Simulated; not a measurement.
**Run report: TiNH₃ClF₃, molecular dynamics (part 1 of 3)**

System: TiNH₃ClF₃.
Method: RKS PBE-D4/def2-SVP.

It belongs to a series of runs on one base structure; here: dynamics from the highest image of the converged band. Figures and captions count atoms from 1; the log counts them from 0 in places.

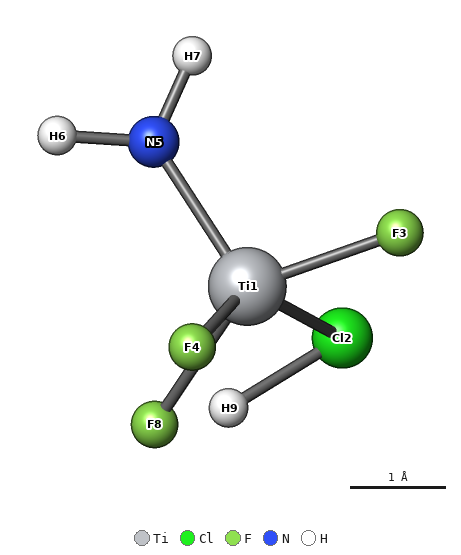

*The input geometry (ball-and-stick view, seen at an oblique angle; atoms are numbered from 1 in the order of the input). Sticks mark near contacts.*

Bond lengths as drawn: Cl–H 1.50 Å, Cl–Ti 2.64 Å, F–Ti 1.75 to 1.99 Å, H–N 1.03 Å and N–Ti 1.84 Å.

**Input file**
```yaml
crystal:
  periodic: [false, false, false]
  atoms:
    - { symbol: Ti, position_ang: [-0.413655, 0.03437, -0.031657] }
    - { symbol: Cl, position_ang: [0.129599, -0.615651, 2.466951] }
    - { symbol: F, position_ang: [1.319151, 0.1158, -0.236238] }
    - { symbol: F, position_ang: [-1.004811, 1.264319, -1.127883] }
    - { symbol: "N", position_ang: [-0.914094, -1.583195, -0.75798] }
    - { symbol: H, position_ang: [-1.841884, -1.771649, -1.155278] }
    - { symbol: H, position_ang: [-0.280033, -2.379994, -0.886509] }
    - { symbol: F, position_ang: [-1.875722, 0.506149, 1.225393] }
    - { symbol: H, position_ang: [-1.178751, 0.01465, 2.109301] }
basis:
  gaussian: { orbitals: def2-SVP }
hamiltonian:
  xc: pbe
  dispersion: d4
md:
  timestep: 0.5
  n_steps: 200
  ensemble: nve
  temperature: 100.0
  initial_velocities: maxwell_boltzmann
  seed: 8171
```

Run on 4 threads of Arm Neoverse V1, 24 GiB of memory available, shared host.

Launch command:
```bash
dft run input.yaml --threads 4 --pin off --max-ram 5120MiB --backend cpu --events-out ev --progress --plain --runs-dir out
```

**The program's output**
```
Engine: dft, aarch64-unknown-linux-gnu
Functional definition: PBE
  parameter kappa = 0.804
  parameter beta = 0.06672455060314922
  exchange = pbe_x(kappa = kappa, mu = beta*pi^2/3)
  correlation = pbe_c(beta = beta)
1365 factors; their error is unknown
mean field evaluation 1: about -45285.7854 eV, gradient 8.7e1 eV
mean field evaluation 2: about -44907.4064 eV, gradient 4.5e2 eV
mean field evaluation 4: about -45292.5940 eV, gradient 6.5e1 eV
mean field evaluation 8: about -45299.7023 eV, gradient 1.4e0 eV
mean field evaluation 16: about -45299.6442 eV, gradient 3.2e-3 eV
mean field -45299.64417684 eV, -1664.7312182974 hartree, gradient 3.0e-5 eV, S^2 0.000000; 0 other end points of the search recorded, 0 dependent functions left out
the calculation of the forces begins
reference -45299.64428132 eV, -1664.7312221369 hartree; 38, 38 occupied and 82, 82 virtual orbitals, 1365 factors
md step     0: t =     0.00 fs  T =   100.0 K  F+E_penalty+E_count = -45299.85704515 eV  E_kin = 0.090482 eV  conserved = -45299.76656315 eV  (32 SCF iters)
these checks for a lower state are left out or cut short: starts, cluster_reference, orbital_swaps, neighbouring_geometries, increment
1365 factors; their error is unknown
mean field -45299.64232098 eV, -1664.7311500956 hartree, gradient 2.1e-5 eV, S^2 0.000000; 0 other end points of the search recorded, 0 dependent functions left out
the calculation of the forces begins
reference -45299.64242545 eV, -1664.7311539347 hartree; 38, 38 occupied and 82, 82 virtual orbitals, 1365 factors
md step     1: t =     0.50 fs  T =    98.0 K  F+E_penalty+E_count = -45299.85519824 eV  E_kin = 0.088686 eV  conserved = -45299.76651175 eV  (35 SCF iters)
[... from here on the SCF iterations and repeated set-up lines of each step are left out, up to the last step ...]
md step     2: t =     1.00 fs  T =    92.7 K  F+E_penalty+E_count = -45299.85028818 eV  E_kin = 0.083886 eV  conserved = -45299.76640251 eV  (36 SCF iters)
md step     3: t =     1.50 fs  T =    85.9 K  F+E_penalty+E_count = -45299.84399071 eV  E_kin = 0.077710 eV  conserved = -45299.76628038 eV  (36 SCF iters)
md step     4: t =     2.00 fs  T =    79.6 K  F+E_penalty+E_count = -45299.83821037 eV  E_kin = 0.072024 eV  conserved = -45299.76618653 eV  (35 SCF iters)
md step     5: t =     2.50 fs  T =    75.5 K  F+E_penalty+E_count = -45299.83442265 eV  E_kin = 0.068274 eV  conserved = -45299.76614842 eV  (35 SCF iters)
md step     6: t =     3.00 fs  T =    74.1 K  F+E_penalty+E_count = -45299.83322904 eV  E_kin = 0.067053 eV  conserved = -45299.76617567 eV  (35 SCF iters)
md step     7: t =     3.50 fs  T =    75.1 K  F+E_penalty+E_count = -45299.83419970 eV  E_kin = 0.067941 eV  conserved = -45299.76625875 eV  (36 SCF iters)
md step     8: t =     4.00 fs  T =    77.0 K  F+E_penalty+E_count = -45299.83602646 eV  E_kin = 0.069655 eV  conserved = -45299.76637178 eV  (36 SCF iters)
md step     9: t =     4.50 fs  T =    77.9 K  F+E_penalty+E_count = -45299.83696200 eV  E_kin = 0.070490 eV  conserved = -45299.76647179 eV  (35 SCF iters)
md step    10: t =     5.00 fs  T =    76.2 K  F+E_penalty+E_count = -45299.83548821 eV  E_kin = 0.068974 eV  conserved = -45299.76651382 eV  (36 SCF iters)
md step    11: t =     5.50 fs  T =    71.3 K  F+E_penalty+E_count = -45299.83101792 eV  E_kin = 0.064550 eV  conserved = -45299.76646777 eV  (35 SCF iters)
md step    12: t =     6.00 fs  T =    64.1 K  F+E_penalty+E_count = -45299.82433543 eV  E_kin = 0.057994 eV  conserved = -45299.76634111 eV  (36 SCF iters)
md step    13: t =     6.50 fs  T =    56.7 K  F+E_penalty+E_count = -45299.81744677 eV  E_kin = 0.051259 eV  conserved = -45299.76618800 eV  (36 SCF iters)
md step    14: t =     7.00 fs  T =    51.6 K  F+E_penalty+E_count = -45299.81273320 eV  E_kin = 0.046646 eV  conserved = -45299.76608682 eV  (36 SCF iters)
md step    15: t =     7.50 fs  T =    50.5 K  F+E_penalty+E_count = -45299.81175434 eV  E_kin = 0.045660 eV  conserved = -45299.76609414 eV  (27 SCF iters)
md step    16: t =     8.00 fs  T =    53.3 K  F+E_penalty+E_count = -45299.81439742 eV  E_kin = 0.048192 eV  conserved = -45299.76620569 eV  (35 SCF iters)
md step    17: t =     8.50 fs  T =    58.1 K  F+E_penalty+E_count = -45299.81894077 eV  E_kin = 0.052581 eV  conserved = -45299.76635952 eV  (35 SCF iters)
md step    18: t =     9.00 fs  T =    62.5 K  F+E_penalty+E_count = -45299.82298563 eV  E_kin = 0.056507 eV  conserved = -45299.76647824 eV  (34 SCF iters)
md step    19: t =     9.50 fs  T =    64.2 K  F+E_penalty+E_count = -45299.82463845 eV  E_kin = 0.058125 eV  conserved = -45299.76651375 eV  (36 SCF iters)
md step    20: t =    10.00 fs  T =    62.8 K  F+E_penalty+E_count = -45299.82327184 eV  E_kin = 0.056807 eV  conserved = -45299.76646448 eV  (36 SCF iters)
md step    21: t =    10.50 fs  T =    58.8 K  F+E_penalty+E_count = -45299.81958592 eV  E_kin = 0.053223 eV  conserved = -45299.76636254 eV  (35 SCF iters)
md step    22: t =    11.00 fs  T =    54.0 K  F+E_penalty+E_count = -45299.81512865 eV  E_kin = 0.048876 eV  conserved = -45299.76625263 eV  (35 SCF iters)
md step    23: t =    11.50 fs  T =    50.2 K  F+E_penalty+E_count = -45299.81160573 eV  E_kin = 0.045433 eV  conserved = -45299.76617290 eV  (36 SCF iters)
md step    24: t =    12.00 fs  T =    48.8 K  F+E_penalty+E_count = -45299.81026879 eV  E_kin = 0.044122 eV  conserved = -45299.76614695 eV  (35 SCF iters)
md step    25: t =    12.50 fs  T =    50.1 K  F+E_penalty+E_count = -45299.81152993 eV  E_kin = 0.045349 eV  conserved = -45299.76618129 eV  (34 SCF iters)
md step    26: t =    13.00 fs  T =    53.7 K  F+E_penalty+E_count = -45299.81485221 eV  E_kin = 0.048587 eV  conserved = -45299.76626480 eV  (36 SCF iters)
md step    27: t =    13.50 fs  T =    58.1 K  F+E_penalty+E_count = -45299.81892170 eV  E_kin = 0.052549 eV  conserved = -45299.76637260 eV  (35 SCF iters)
md step    28: t =    14.00 fs  T =    61.5 K  F+E_penalty+E_count = -45299.82206825 eV  E_kin = 0.055602 eV  conserved = -45299.76646580 eV  (36 SCF iters)
md step    29: t =    14.50 fs  T =    62.3 K  F+E_penalty+E_count = -45299.82287772 eV  E_kin = 0.056374 eV  conserved = -45299.76650363 eV  (35 SCF iters)
md step    30: t =    15.00 fs  T =    60.1 K  F+E_penalty+E_count = -45299.82082238 eV  E_kin = 0.054362 eV  conserved = -45299.76646006 eV  (35 SCF iters)
md step    31: t =    15.50 fs  T =    55.6 K  F+E_penalty+E_count = -45299.81664164 eV  E_kin = 0.050298 eV  conserved = -45299.76634321 eV  (35 SCF iters)
md step    32: t =    16.00 fs  T =    50.8 K  F+E_penalty+E_count = -45299.81218829 eV  E_kin = 0.045986 eV  conserved = -45299.76620203 eV  (35 SCF iters)
md step    33: t =    16.50 fs  T =    48.1 K  F+E_penalty+E_count = -45299.80965951 eV  E_kin = 0.043553 eV  conserved = -45299.76610670 eV  (35 SCF iters)
md step    34: t =    17.00 fs  T =    49.1 K  F+E_penalty+E_count = -45299.81052471 eV  E_kin = 0.044416 eV  conserved = -45299.76610823 eV  (25 SCF iters)
md step    35: t =    17.50 fs  T =    53.7 K  F+E_penalty+E_count = -45299.81476189 eV  E_kin = 0.048558 eV  conserved = -45299.76620361 eV  (28 SCF iters)
md step    36: t =    18.00 fs  T =    60.3 K  F+E_penalty+E_count = -45299.82089946 eV  E_kin = 0.054560 eV  conserved = -45299.76633922 eV  (35 SCF iters)
md step    37: t =    18.50 fs  T =    66.7 K  F+E_penalty+E_count = -45299.82682299 eV  E_kin = 0.060376 eV  conserved = -45299.76644693 eV  (35 SCF iters)
md step    38: t =    19.00 fs  T =    71.1 K  F+E_penalty+E_count = -45299.83081566 eV  E_kin = 0.064332 eV  conserved = -45299.76648335 eV  (33 SCF iters)
md step    39: t =    19.50 fs  T =    72.7 K  F+E_penalty+E_count = -45299.83224430 eV  E_kin = 0.065800 eV  conserved = -45299.76644465 eV  (35 SCF iters)
md step    40: t =    20.00 fs  T =    72.2 K  F+E_penalty+E_count = -45299.83164321 eV  E_kin = 0.065284 eV  conserved = -45299.76635887 eV  (35 SCF iters)
md step    41: t =    20.50 fs  T =    70.8 K  F+E_penalty+E_count = -45299.83031122 eV  E_kin = 0.064047 eV  conserved = -45299.76626402 eV  (35 SCF iters)
md step    42: t =    21.00 fs  T =    70.2 K  F+E_penalty+E_count = -45299.82971709 eV  E_kin = 0.063523 eV  conserved = -45299.76619424 eV  (36 SCF iters)
md step    43: t =    21.50 fs  T =    71.6 K  F+E_penalty+E_count = -45299.83095380 eV  E_kin = 0.064782 eV  conserved = -45299.76617188 eV  (36 SCF iters)
md step    44: t =    22.00 fs  T =    75.3 K  F+E_penalty+E_count = -45299.83437753 eV  E_kin = 0.068174 eV  conserved = -45299.76620379 eV  (35 SCF iters)
md step    45: t =    22.50 fs  T =    80.9 K  F+E_penalty+E_count = -45299.83948628 eV  E_kin = 0.073204 eV  conserved = -45299.76628276 eV  (35 SCF iters)
md step    46: t =    23.00 fs  T =    86.9 K  F+E_penalty+E_count = -45299.84504394 eV  E_kin = 0.078658 eV  conserved = -45299.76638617 eV  (34 SCF iters)
md step    47: t =    23.50 fs  T =    91.7 K  F+E_penalty+E_count = -45299.84944851 eV  E_kin = 0.082970 eV  conserved = -45299.76647901 eV  (34 SCF iters)
md step    48: t =    24.00 fs  T =    93.7 K  F+E_penalty+E_count = -45299.85129035 eV  E_kin = 0.084768 eV  conserved = -45299.76652250 eV  (34 SCF iters)
md step    49: t =    24.50 fs  T =    92.2 K  F+E_penalty+E_count = -45299.84995415 eV  E_kin = 0.083465 eV  conserved = -45299.76648963 eV  (35 SCF iters)
md step    50: t =    25.00 fs  T =    88.0 K  F+E_penalty+E_count = -45299.84601116 eV  E_kin = 0.079626 eV  conserved = -45299.76638534 eV  (34 SCF iters)
md step    51: t =    25.50 fs  T =    82.7 K  F+E_penalty+E_count = -45299.84111733 eV  E_kin = 0.074864 eV  conserved = -45299.76625350 eV  (34 SCF iters)
md step    52: t =    26.00 fs  T =    78.6 K  F+E_penalty+E_count = -45299.83732289 eV  E_kin = 0.071163 eV  conserved = -45299.76616004 eV  (34 SCF iters)
md step    53: t =    26.50 fs  T =    77.3 K  F+E_penalty+E_count = -45299.83606979 eV  E_kin = 0.069916 eV  conserved = -45299.76615364 eV  (34 SCF iters)
md step    54: t =    27.00 fs  T =    78.7 K  F+E_penalty+E_count = -45299.83745986 eV  E_kin = 0.071227 eV  conserved = -45299.76623295 eV  (34 SCF iters)
md step    55: t =    27.50 fs  T =    81.7 K  F+E_penalty+E_count = -45299.84027546 eV  E_kin = 0.073927 eV  conserved = -45299.76634806 eV  (34 SCF iters)
md step    56: t =    28.00 fs  T =    84.3 K  F+E_penalty+E_count = -45299.84272827 eV  E_kin = 0.076293 eV  conserved = -45299.76643560 eV  (34 SCF iters)
md step    57: t =    28.50 fs  T =    85.1 K  F+E_penalty+E_count = -45299.84342443 eV  E_kin = 0.076968 eV  conserved = -45299.76645662 eV  (34 SCF iters)
md step    58: t =    29.00 fs  T =    83.5 K  F+E_penalty+E_count = -45299.84197981 eV  E_kin = 0.075569 eV  conserved = -45299.76641073 eV  (33 SCF iters)
md step    59: t =    29.50 fs  T =    80.4 K  F+E_penalty+E_count = -45299.83905481 eV  E_kin = 0.072729 eV  conserved = -45299.76632539 eV  (34 SCF iters)
md step    60: t =    30.00 fs  T =    77.0 K  F+E_penalty+E_count = -45299.83594936 eV  E_kin = 0.069713 eV  conserved = -45299.76623657 eV  (34 SCF iters)
md step    61: t =    30.50 fs  T =    75.0 K  F+E_penalty+E_count = -45299.83404667 eV  E_kin = 0.067873 eV  conserved = -45299.76617340 eV  (35 SCF iters)
md step    62: t =    31.00 fs  T =    75.4 K  F+E_penalty+E_count = -45299.83433989 eV  E_kin = 0.068186 eV  conserved = -45299.76615375 eV  (34 SCF iters)
md step    63: t =    31.50 fs  T =    78.4 K  F+E_penalty+E_count = -45299.83714223 eV  E_kin = 0.070960 eV  conserved = -45299.76618205 eV  (34 SCF iters)
md step    64: t =    32.00 fs  T =    83.7 K  F+E_penalty+E_count = -45299.84200913 eV  E_kin = 0.075759 eV  conserved = -45299.76625060 eV  (34 SCF iters)
md step    65: t =    32.50 fs  T =    90.1 K  F+E_penalty+E_count = -45299.84786630 eV  E_kin = 0.081527 eV  conserved = -45299.76633941 eV  (35 SCF iters)
md step    66: t =    33.00 fs  T =    96.1 K  F+E_penalty+E_count = -45299.85333532 eV  E_kin = 0.086917 eV  conserved = -45299.76641846 eV  (35 SCF iters)
md step    67: t =    33.50 fs  T =   100.3 K  F+E_penalty+E_count = -45299.85720950 eV  E_kin = 0.090754 eV  conserved = -45299.76645547 eV  (34 SCF iters)
md step    68: t =    34.00 fs  T =   102.3 K  F+E_penalty+E_count = -45299.85894967 eV  E_kin = 0.092519 eV  conserved = -45299.76643066 eV  (35 SCF iters)
md step    69: t =    34.50 fs  T =   102.4 K  F+E_penalty+E_count = -45299.85897763 eV  E_kin = 0.092627 eV  conserved = -45299.76635079 eV  (36 SCF iters)
md step    70: t =    35.00 fs  T =   102.0 K  F+E_penalty+E_count = -45299.85854914 eV  E_kin = 0.092295 eV  conserved = -45299.76625426 eV  (35 SCF iters)
md step    71: t =    35.50 fs  T =   102.7 K  F+E_penalty+E_count = -45299.85915867 eV  E_kin = 0.092965 eV  conserved = -45299.76619320 eV  (35 SCF iters)
md step    72: t =    36.00 fs  T =   105.6 K  F+E_penalty+E_count = -45299.86174625 eV  E_kin = 0.095544 eV  conserved = -45299.76620191 eV  (34 SCF iters)
md step    73: t =    36.50 fs  T =   110.4 K  F+E_penalty+E_count = -45299.86618100 eV  E_kin = 0.099907 eV  conserved = -45299.76627377 eV  (34 SCF iters)
md step    74: t =    37.00 fs  T =   116.0 K  F+E_penalty+E_count = -45299.87136066 eV  E_kin = 0.104994 eV  conserved = -45299.76636656 eV  (34 SCF iters)
md step    75: t =    37.50 fs  T =   120.9 K  F+E_penalty+E_count = -45299.87584415 eV  E_kin = 0.109412 eV  conserved = -45299.76643221 eV  (34 SCF iters)
md step    76: t =    38.00 fs  T =   123.9 K  F+E_penalty+E_count = -45299.87858467 eV  E_kin = 0.112140 eV  conserved = -45299.76644440 eV  (34 SCF iters)
md step    77: t =    38.50 fs  T =   124.8 K  F+E_penalty+E_count = -45299.87934776 eV  E_kin = 0.112941 eV  conserved = -45299.76640645 eV  (36 SCF iters)
md step    78: t =    39.00 fs  T =   124.2 K  F+E_penalty+E_count = -45299.87868618 eV  E_kin = 0.112346 eV  conserved = -45299.76634000 eV  (33 SCF iters)
md step    79: t =    39.50 fs  T =   123.1 K  F+E_penalty+E_count = -45299.87761730 eV  E_kin = 0.111346 eV  conserved = -45299.76627080 eV  (35 SCF iters)
md step    80: t =    40.00 fs  T =   122.7 K  F+E_penalty+E_count = -45299.87722035 eV  E_kin = 0.111001 eV  conserved = -45299.76621960 eV  (35 SCF iters)
md step    81: t =    40.50 fs  T =   123.9 K  F+E_penalty+E_count = -45299.87830030 eV  E_kin = 0.112101 eV  conserved = -45299.76619958 eV  (35 SCF iters)
md step    82: t =    41.00 fs  T =   127.0 K  F+E_penalty+E_count = -45299.88117031 eV  E_kin = 0.114954 eV  conserved = -45299.76621602 eV  (34 SCF iters)
md step    83: t =    41.50 fs  T =   131.8 K  F+E_penalty+E_count = -45299.88556559 eV  E_kin = 0.119300 eV  conserved = -45299.76626549 eV  (35 SCF iters)
md step    84: t =    42.00 fs  T =   137.5 K  F+E_penalty+E_count = -45299.89070509 eV  E_kin = 0.124371 eV  conserved = -45299.76633431 eV  (34 SCF iters)
md step    85: t =    42.50 fs  T =   142.7 K  F+E_penalty+E_count = -45299.89552032 eV  E_kin = 0.129121 eV  conserved = -45299.76639890 eV  (34 SCF iters)
md step    86: t =    43.00 fs  T =   146.6 K  F+E_penalty+E_count = -45299.89903269 eV  E_kin = 0.132601 eV  conserved = -45299.76643129 eV  (36 SCF iters)
md step    87: t =    43.50 fs  T =   148.5 K  F+E_penalty+E_count = -45299.90077688 eV  E_kin = 0.134364 eV  conserved = -45299.76641314 eV  (36 SCF iters)
md step    88: t =    44.00 fs  T =   148.9 K  F+E_penalty+E_count = -45299.90106973 eV  E_kin = 0.134721 eV  conserved = -45299.76634899 eV  (34 SCF iters)
```

The PBE-D4/def2-SVP dynamics run behind this (9 atoms in its input) took 5.6 min on 4 threads of Arm Neoverse V1. The machine was shared with other jobs. The program was a development build.
